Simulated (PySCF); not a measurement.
**C3H2NO− (SMILES C=C([O-])C#N) at HF/6-31G**

What is the vertical ionisation energy of C3H2NO− at HF/6-31G? Input form: a Python script.

The calculation is run with PySCF 2.14.0.

## 1. Starting point

The species is C3H2NO− (7 atoms), meant as a singlet with charge -1. As SMILES, `C=C([O-])C#N`. The coordinates come from a GFN2-xTB relaxation.

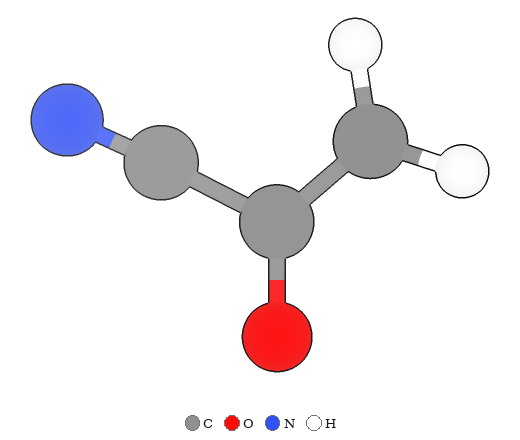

The structure, seen from a chosen angle (carbon grey, oxygen red, nitrogen blue, hydrogen white).

## 2. A single-point energy at HF/6-31G

input.py reads:

```python
from pyscf import gto

mol = gto.Mole()
mol.atom = '''
C      0.846654    -0.694002     1.640509
C     -1.055469     0.076005     0.071658
O     -3.422445     0.159663     0.449641
C     -0.134851     0.904933    -2.374120
N      0.502365     1.573651    -4.350924
H      0.467594    -1.368237     3.527438
H      2.796152    -0.651993     1.035816
'''
mol.verbose = 3
mol.basis = '6-31g'
mol.max_memory = 1860
mol.unit = 'bohr'
mol.charge = -1
mol.build()

myscf = mol.RHF()
myscf.conv_tol = 1e-10
myscf.kernel()
if not myscf.converged:
    myscf = myscf.newton().run(myscf.mo_coeff, myscf.mo_occ)

e_final = myscf.e_tot
print('E(%s) = %.9f' % ('HF', e_final))
```

Launch:

```console
$ OMP_NUM_THREADS=1 python input.py
```

What it wrote:

```text
converged SCF energy = -243.941758079708
E(HF) = -243.941758080
```

It took 0.54 s on 1 thread of AMD EPYC 9R45 (Zen 5), shared host; peak memory 0.12 GiB.

## 3. Doublet neutral C3H2NO at the same level

input.py reads:

```python
from pyscf import gto

mol = gto.M(
    atom='''
C    0.448030  -0.367250   0.868120
C   -0.558530   0.040220   0.037920
O   -1.811080   0.084490   0.237940
C   -0.071360   0.478870  -1.256330
N    0.265840   0.832740  -2.302410
H    0.247440  -0.724040   1.866640
H    1.479660  -0.345020   0.548130
''',
    basis='6-31g',
    charge=0,
    verbose=3,
    spin=1,
    max_memory=1860,
)

mf = mol.UHF()
mf.conv_tol = 1e-10
mf.kernel()
if not mf.converged:
    mf = mf.newton().run(mf.mo_coeff, mf.mo_occ)

energy = mf.e_tot
print('E(%s) = %.9f' % ('HF', energy))
```

Launch:

```console
$ OMP_NUM_THREADS=1 python input.py
```

What it wrote:

```text
converged SCF energy = -243.916140006344  <S^2> = 1.1395574  2S+1 = 2.3575898
E(HF) = -243.916140006
```

It took 0.6 s on 1 thread of AMD EPYC 9R45 (Zen 5), shared host; peak memory 0.12 GiB.

## 4. Outcome

At HF/6-31G:

```
                                                              quantity          value
                                         singlet C3H2NO−: total energy  -243.94176 Eh
                                          singlet C3H2NO−: HOMO energy       -2.69 eV
                                          singlet C3H2NO−: LUMO energy        8.73 eV
singlet C3H2NO−: HOMO–LUMO gap (to an unbound level, set by the basis)       11.43 eV
                                  doublet neutral C3H2NO: total energy  -243.91614 Eh
                                 doublet neutral C3H2NO: dipole moment         3.97 D
            doublet neutral C3H2NO: HOMO energy (highest over α and β)      -12.04 eV
             doublet neutral C3H2NO: LUMO energy (lowest over α and β)        1.13 eV
                                          doublet neutral C3H2NO: ⟨S²⟩          1.140
                   vertical detachment energy (to the doublet neutral)       0.697 eV
```

What this shows: The vertical ionisation energy comes to 0.70 eV (16.1 kcal/mol). The negative HOMO energy of the first species, 2.69 eV, lies 2.00 eV above that difference. ⟨S²⟩ (doublet neutral C3H2NO) is 1.14 where a pure doublet has 0.75: the reference is spin-contaminated. Mulliken charges (doublet neutral C3H2NO) run from -0.38 on O3 to +0.45 on C2.
